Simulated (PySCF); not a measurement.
# Geometry relaxation of C6H5F2 (charge +1)

The run: geometry relaxation of C6H5F2, charge +1. Method and program: PBE0-D3(BJ)/def2-SVP geometry optimisation, gas phase (PySCF 2.14.0).

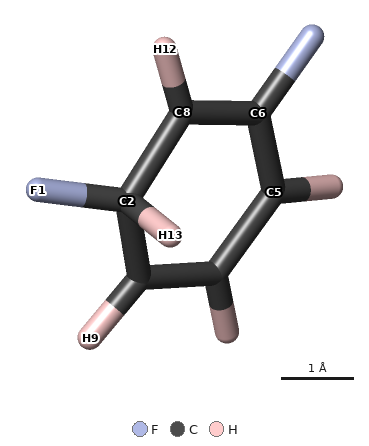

Fig. 1: The input geometry (stick view, seen at a tilt; atoms are numbered from 1 in the order of the input). Bond lengths as drawn: C–C 1.37 to 1.47 Å, C–F 1.31 to 1.34 Å and C–H 1.08 to 1.14 Å.

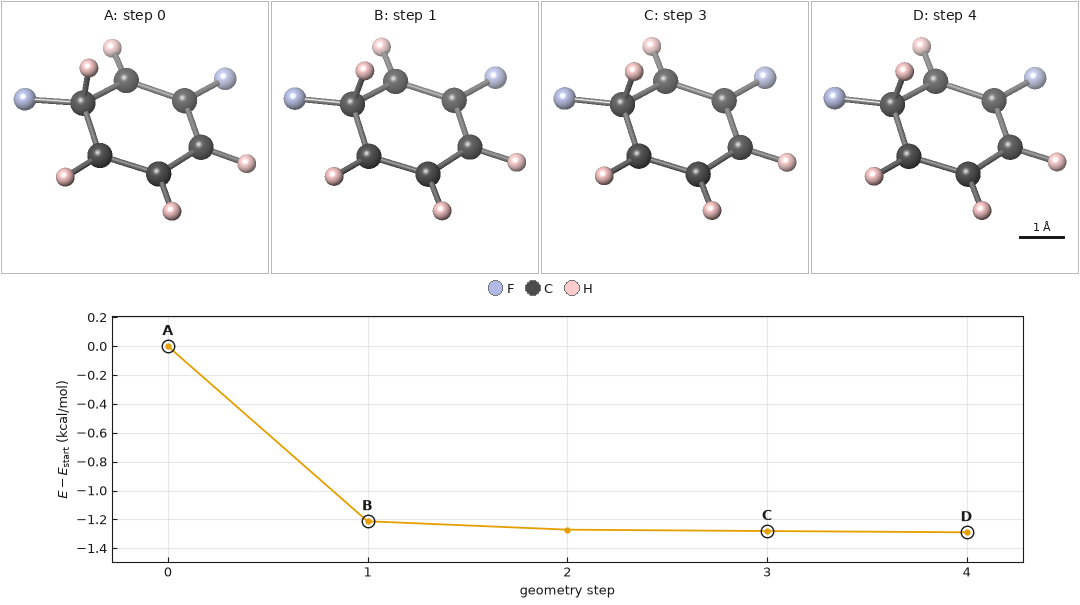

Fig. 2: Frames of the relaxation (ball-and-stick view, seen at a tilt) above the curves, on which the letters mark them (steps are counted from 0).

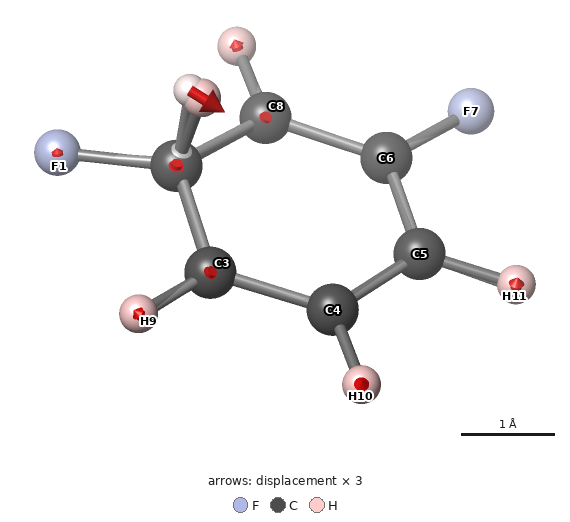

Fig. 3: Start (faint) and end (solid) with the displacements as red arrows, magnified 3 times (ball-and-stick view, seen at a tilt). The two geometries are laid on each other by the best rigid fit. The energy falls by 1.29 kcal/mol in 4 geometry steps. Largest force component: 0.61 eV/Å at the start, 0.011 eV/Å at the end. The largest move after the best rigid fit is that of H13, 0.15 Å. By element the largest moves are H 0.15 Å, C 0.05 Å, F 0.03 Å. Among the contacts that change: C2–H13 1.141 → 1.155 Å, F1–C2 1.342 → 1.329 Å, C3–H9 1.083 → 1.094 Å, C6–F7 1.314 → 1.305 Å. Among the angles that change: C3–C2–H13 96.9° → 91.9°, F1–C2–H13 104.9° → 109.3°, C8–C2–H13 99.4° → 96.1°. (Atoms are counted from 1 in the order of the input.)

These pictures come from the run below.

Input
```
{"job": {"xc": "PBE0", "basis": "def2-SVP", "d3": "d3bj", "grid": 1, "kind": "geom"}, "charge": 1, "multiplicity": 1}
F     -1.976471    -1.785501     0.241734
C     -1.037653    -0.930168    -0.193161
C     -1.335350     0.498903    -0.046342
C     -0.301227     1.401615    -0.021447
C      1.025501     0.966548    -0.005773
C      1.334229    -0.404810    -0.020726
F      2.594306    -0.770401     0.058480
C      0.348884    -1.365282    -0.025510
H     -2.374220     0.798586     0.007585
H     -0.511191     2.459929     0.045592
H      1.840434     1.675945     0.075430
H      0.574460    -2.420332     0.074426
H     -1.109296    -0.968394    -1.331188
```

The first line tells a small driver script what to run in PySCF; the rest is the geometry in Å.

Launched with:
```bash
OMP_NUM_THREADS=1 python <driver script> task.json out
```

The program's output
```
step   0  E = -430.20808481  max force = 0.011772
step   1  E = -430.21001782  max force = 0.003617
step   2  E = -430.21011052  max force = 0.000762
step   3  E = -430.21012585  max force = 0.001210
step   4  E = -430.21013975  max force = 0.000205
optimisation converged
```

Trajectory as extended XYZ (Å, eV, eV/Å), 5 frames, from step=0 to step=4
```
13
Properties=species:S:1:pos:R:3:forces:R:3 step=0 energy=-11706.55826
F    -1.9765   -1.7855    0.2417    0.1824   0.1648   0.1563
C    -1.0376   -0.9302   -0.1932   -0.3558  -0.2361   0.0867
C    -1.3354    0.4989   -0.0463    0.3480  -0.4059   0.1591
C    -0.3012    1.4016   -0.0215   -0.2270   0.0297  -0.1150
C     1.0255    0.9666   -0.0058   -0.2106  -0.4483   0.1036
C     1.3342   -0.4048   -0.0207    0.5347  -0.5549  -0.0738
F     2.5943   -0.7704    0.0585   -0.3314   0.1609  -0.0404
C     0.3489   -1.3653   -0.0255   -0.1294   0.6053   0.1269
H    -2.3742    0.7986    0.0076   -0.4306   0.1175  -0.0853
H    -0.5112    2.4599    0.0456   -0.0921   0.4218  -0.0145
H     1.8404    1.6760    0.0754    0.3297   0.2679  -0.0314
H     0.5745   -2.4203    0.0744    0.0943  -0.3985  -0.0787
H    -1.1093   -0.9684   -1.3312    0.2879   0.2759  -0.1936
13
Properties=species:S:1:pos:R:3:forces:R:3 step=1 energy=-11706.61087
F    -1.9647   -1.7929    0.2942   -0.0517  -0.0552  -0.0477
C    -1.0427   -0.9332   -0.1205    0.1575   0.1388   0.0594
C    -1.3465    0.4890    0.0338   -0.0852  -0.0631  -0.0672
C    -0.3160    1.4012   -0.0075    0.0683   0.0029   0.0698
C     1.0113    0.9481   -0.0331    0.1091   0.0691   0.0212
C     1.3389   -0.4241   -0.0605   -0.1125   0.1860  -0.0232
F     2.5957   -0.7678   -0.0753    0.0441  -0.0696   0.0376
C     0.3467   -1.3725   -0.0048   -0.0342  -0.1278  -0.0300
H    -2.4009    0.7869    0.0729    0.0485  -0.0331  -0.0029
H    -0.5216    2.4737    0.0347    0.0001  -0.0240  -0.0234
H     1.8399    1.6671   -0.0239   -0.0455  -0.0409  -0.0338
H     0.5715   -2.4451    0.0335   -0.0318   0.0582  -0.0213
H    -1.0496   -0.8654   -1.2739   -0.0666  -0.0413   0.0615
13
Properties=species:S:1:pos:R:3:forces:R:3 step=2 energy=-11706.61339
F    -1.9999   -1.7749    0.2045   -0.0024  -0.0079   0.0031
C    -1.0521   -0.9158   -0.1565   -0.0001   0.0014   0.0105
C    -1.3381    0.5042    0.0207   -0.0392   0.0006  -0.0139
C    -0.2923    1.4022    0.0202    0.0253   0.0082   0.0082
C     1.0299    0.9333    0.0129    0.0003   0.0309  -0.0251
C     1.3313   -0.4434   -0.0285   -0.0300  -0.0037   0.0204
F     2.5802   -0.8188   -0.0023    0.0070   0.0114  -0.0169
C     0.3245   -1.3797   -0.0263    0.0133  -0.0292  -0.0115
H    -2.3888    0.8132    0.0449    0.0287  -0.0010  -0.0098
H    -0.4871    2.4766    0.0657    0.0117  -0.0200   0.0033
H     1.8672    1.6397    0.0353   -0.0082  -0.0168   0.0114
H     0.5322   -2.4551   -0.0153   -0.0106   0.0254  -0.0048
H    -1.0450   -0.8169   -1.3071    0.0042   0.0006   0.0251
13
Properties=species:S:1:pos:R:3:forces:R:3 step=3 energy=-11706.61380
F    -2.0077   -1.7487    0.3015    0.0327   0.0240  -0.0094
C    -1.0633   -0.9056   -0.1062   -0.0430  -0.0336   0.0191
C    -1.3268    0.5202    0.0519    0.0083   0.0059   0.0214
C    -0.2701    1.4055    0.0134   -0.0088   0.0010  -0.0177
C     1.0459    0.9229   -0.0298   -0.0359  -0.0075   0.0025
C     1.3269   -0.4573   -0.0741    0.0201  -0.0622  -0.0208
F     2.5713   -0.8497   -0.1017   -0.0157   0.0300   0.0195
C     0.3110   -1.3834   -0.0265    0.0132   0.0298   0.0075
H    -2.3717    0.8427    0.0935   -0.0091   0.0116   0.0140
H    -0.4521    2.4817    0.0510    0.0062   0.0018   0.0040
H     1.8915    1.6181   -0.0338    0.0135   0.0044  -0.0059
H     0.5082   -2.4595   -0.0162   -0.0013  -0.0157   0.0065
H    -1.1007   -0.8230   -1.2559    0.0198   0.0106  -0.0406
13
Properties=species:S:1:pos:R:3:forces:R:3 step=4 energy=-11706.61418
F    -2.0112   -1.7528    0.2639   -0.0001  -0.0013   0.0034
C    -1.0627   -0.9060   -0.1221   -0.0004  -0.0017  -0.0002
C    -1.3296    0.5185    0.0452    0.0101  -0.0025  -0.0016
C    -0.2734    1.4047    0.0158   -0.0004  -0.0018  -0.0020
C     1.0425    0.9223   -0.0192   -0.0075  -0.0070   0.0052
C     1.3266   -0.4580   -0.0596    0.0082   0.0020  -0.0013
F     2.5725   -0.8450   -0.0674   -0.0064  -0.0006   0.0007
C     0.3110   -1.3843   -0.0257   -0.0013   0.0105  -0.0010
H    -2.3749    0.8406    0.0847   -0.0070   0.0039   0.0021
H    -0.4550    2.4808    0.0576    0.0008   0.0042   0.0008
H     1.8883    1.6176   -0.0170    0.0041   0.0018  -0.0024
H     0.5069   -2.4609   -0.0147   -0.0004  -0.0078   0.0003
H    -1.0795   -0.8125   -1.2729    0.0002   0.0003  -0.0041
```

Summary

```csv
quantity,value
outcome,converged
total energy,−430.210140 hartree
point group,C1
hardware,"1 CPU thread, shared host"
wall time,36 s
peak memory,0.77 GiB
```

Hardware: one thread of Arm Neoverse V1. The machine was shared with other jobs.
